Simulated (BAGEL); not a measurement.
# SiPH5O2 (SMILES O[SiH2]OP): HF/3-21G (density fitting with qzvpp-jkfit)

Aim: the vertical ionisation energy of SiPH5O2 at HF/3-21G (density fitting with qzvpp-jkfit), from 2 runs. 

The calculation is run with BAGEL 1.2.2.

**1. The molecule**

The species is SiPH5O2 (9 atoms), meant as a singlet with charge 0. As SMILES, `O[SiH2]OP`. Geometry: relaxed at PBE0-D4/def2-TZVP. This is one conformer, not always the lowest.

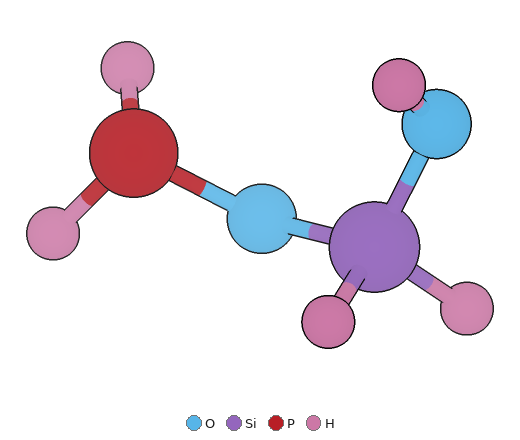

Viewed from a chosen angle; oxygen blue, silicon purple, phosphorus red, hydrogen pink.

**2. A single-point energy at HF/3-21G (density fitting with qzvpp-jkfit)**

job.json reads:

```json
{ "bagel": [

{
  "title": "molecule",
  "basis": "3-21g",
  "df_basis": "qzvpp-jkfit",
  "angstrom": true,
  "geometry": [
    { "atom": "O", "xyz": [      -0.307900,       1.144300,      -1.642900 ] },
    { "atom": "Si", "xyz": [       0.817700,       0.562000,      -0.606400 ] },
    { "atom": "O", "xyz": [       0.302400,      -0.778100,       0.201800 ] },
    { "atom": "P", "xyz": [      -0.942200,      -0.834900,       1.277600 ] },
    { "atom": "H", "xyz": [      -0.998700,       1.706900,      -1.290600 ] },
    { "atom": "H", "xyz": [       1.170600,       1.605300,       0.391300 ] },
    { "atom": "H", "xyz": [       1.964500,       0.123500,      -1.421100 ] },
    { "atom": "H", "xyz": [      -0.305900,      -1.590900,       2.302600 ] },
    { "atom": "H", "xyz": [      -1.612000,      -1.984300,       0.770600 ] }
  ]
},

{ "title": "hf" },

{ "title": "print", "file": "orbitals.molden", "orbitals": true }

]}
```

On the command line:

```bash
$ BAGEL_NUM_THREADS=1 BAGEL job.json > job.out
```

Log:

```text
* using 1 threads per process

  ===============================================================
  ===============================================================

  *** Geometry ***

  { "atom" : "O", "xyz" : [     -0.581847,      2.162414,     -3.104631 ] },
  { "atom" : "Si", "xyz" : [      1.545229,      1.062026,     -1.145930 ] },
  { "atom" : "O", "xyz" : [      0.571453,     -1.470396,      0.381347 ] },
  { "atom" : "P", "xyz" : [     -1.780500,     -1.577732,      2.414314 ] },
  { "atom" : "H", "xyz" : [     -1.887269,      3.225574,     -2.438881 ] },
  { "atom" : "H", "xyz" : [      2.212113,      3.033577,      0.739450 ] },
  { "atom" : "H", "xyz" : [      3.712367,      0.233381,     -2.685490 ] },
  { "atom" : "H", "xyz" : [     -0.578067,     -3.006365,      4.351283 ] },
  { "atom" : "H", "xyz" : [     -3.046239,     -3.749784,      1.456223 ] },

  Number of auxiliary basis functions:      500

  Since a DF basis is specified, we compute 2- and 3-index integrals:
    o Being stored without compression. Storage requirement is 0.012 GB

  Number of basis functions:       54
  Number of electrons      :       50

    * METHOD: MOLECULE                             0.19

  *** RHF ***

  === Nuclear Repulsion ===
   233.1528455584

      * DIIS with orbital gradients will be used.

  === RHF iteration (3-21g) ===
      0       -778.08465217          0.02698682           0.04
      1       -778.19991574          0.01656784           0.04
      2       -778.25353263          0.00116745           0.04
      3       -778.25422441          0.00044461           0.04
      4       -778.25427768          0.00009196           0.04
      5       -778.25428485          0.00001549           0.05
      6       -778.25428507          0.00000322           0.04
      7       -778.25428508          0.00000072           0.04
      8       -778.25428508          0.00000022           0.04
      9       -778.25428508          0.00000008           0.04
     10       -778.25428508          0.00000002           0.04
     11       -778.25428508          0.00000001           0.04
    * SCF iteration converged.

    * Permanent dipole moment:
           (    0.463862,    -0.428437,    -0.734159) a.u.

    * METHOD: HF                                   0.63

    * METHOD: PRINT                                0.01

  ===============================================================
```

Run time: 0.95 s. Hardware: 1 thread of Arm Neoverse V1, shared host; peak memory 0.089 GiB.

**3. The doublet cation at the same level**

input.json reads:

```json
{ "bagel": [

{
  "title": "molecule",
  "basis": "3-21g",
  "df_basis": "qzvpp-jkfit",
  "angstrom": true,
  "geometry": [
    { "atom": "O", "xyz": [   -0.307900,    1.144300,   -1.642900 ] },
    { "atom": "Si", "xyz": [    0.817700,    0.562000,   -0.606400 ] },
    { "atom": "O", "xyz": [    0.302400,   -0.778100,    0.201800 ] },
    { "atom": "P", "xyz": [   -0.942200,   -0.834900,    1.277600 ] },
    { "atom": "H", "xyz": [   -0.998700,    1.706900,   -1.290600 ] },
    { "atom": "H", "xyz": [    1.170600,    1.605300,    0.391300 ] },
    { "atom": "H", "xyz": [    1.964500,    0.123500,   -1.421100 ] },
    { "atom": "H", "xyz": [   -0.305900,   -1.590900,    2.302600 ] },
    { "atom": "H", "xyz": [   -1.612000,   -1.984300,    0.770600 ] }
  ]
},
{
  "title": "uhf",
  "charge": 1,
  "nopen": 1
},
{
  "title": "print",
  "file": "orbitals.molden",
  "orbitals": true
}

]}
```

On the command line:

```bash
$ BAGEL_NUM_THREADS=1 BAGEL input.json > input.out
```

Log:

```text
* using 1 threads per process

  ===============================================================
  ===============================================================

  *** Geometry ***

  { "atom" : "O", "xyz" : [     -0.581847,      2.162414,     -3.104631 ] },
  { "atom" : "Si", "xyz" : [      1.545229,      1.062026,     -1.145930 ] },
  { "atom" : "O", "xyz" : [      0.571453,     -1.470396,      0.381347 ] },
  { "atom" : "P", "xyz" : [     -1.780500,     -1.577732,      2.414314 ] },
  { "atom" : "H", "xyz" : [     -1.887269,      3.225574,     -2.438881 ] },
  { "atom" : "H", "xyz" : [      2.212113,      3.033577,      0.739450 ] },
  { "atom" : "H", "xyz" : [      3.712367,      0.233381,     -2.685490 ] },
  { "atom" : "H", "xyz" : [     -0.578067,     -3.006365,      4.351283 ] },
  { "atom" : "H", "xyz" : [     -3.046239,     -3.749784,      1.456223 ] },

  Number of auxiliary basis functions:      500

  Since a DF basis is specified, we compute 2- and 3-index integrals:
    o Being stored without compression. Storage requirement is 0.012 GB

  Number of basis functions:       54
  Number of electrons      :       50

    * METHOD: MOLECULE                             0.19

  *** Open-shell HF ***

  === Nuclear Repulsion ===
   233.1528455584

      * DIIS with orbital gradients will be used.

  === UHF iteration (3-21g) ===
      0       -777.71563452          0.05329448           0.09
      1       -777.84838160          0.03536519           0.08
      2       -777.88573008          0.02360312           0.08
      3       -777.91347021          0.00160570           0.08
      4       -777.91410501          0.00093438           0.08
      5       -777.91455057          0.00064812           0.09
      6       -777.91497352          0.00042431           0.08
      7       -777.91523692          0.00032656           0.09
      8       -777.91536166          0.00020978           0.08
      9       -777.91542325          0.00014809           0.08
     10       -777.91545434          0.00006474           0.08
     11       -777.91546012          0.00002434           0.08
     12       -777.91546089          0.00001298           0.08
     13       -777.91546117          0.00000742           0.08
     14       -777.91546128          0.00000457           0.08
     15       -777.91546131          0.00000279           0.08
     16       -777.91546132          0.00000211           0.08
     17       -777.91546133          0.00000148           0.08
     18       -777.91546133          0.00000087           0.08
     19       -777.91546133          0.00000050           0.08
     20       -777.91546133          0.00000033           0.09
     21       -777.91546133          0.00000017           0.08
     22       -777.91546133          0.00000011           0.09
     23       -777.91546133          0.00000007           0.09
     24       -777.91546133          0.00000005           0.08
     25       -777.91546133          0.00000003           0.08
     26       -777.91546133          0.00000002           0.09
     27       -777.91546133          0.00000002           0.09
     28       -777.91546133          0.00000001           0.08
    * SCF iteration converged.

    * S^2 (UHF) is 0.7728

    * Permanent dipole moment:
           (    1.483169,     0.706115,    -2.482848) a.u.

    * METHOD: UHF                                  2.56

    * METHOD: PRINT                                0.01

  ===============================================================
```

Wall time 2.9 s (1 thread of Arm Neoverse V1, shared host); peak memory 0.088 GiB.

**4. Summary of results**

At HF/3-21G (density fitting with qzvpp-jkfit):

| quantity | value |
| --- | --- |
| singlet SiPH5O2: total energy | -778.25429 Eh |
| singlet SiPH5O2: dipole moment | 2.46 D |
| singlet SiPH5O2: HOMO energy | -10.28 eV |
| singlet SiPH5O2: LUMO energy | 4.00 eV |
| singlet SiPH5O2: HOMO–LUMO gap | 14.28 eV |
| doublet cation: total energy | -777.91546 Eh |
| doublet cation: ⟨S²⟩ | 0.773 |
| vertical ionisation energy (to the doublet cation) | 9.220 eV |

In words: The vertical ionisation energy comes to 9.22 eV (213 kcal/mol). The negative HOMO energy of the first species, 10.28 eV, lies 1.06 eV above that difference.
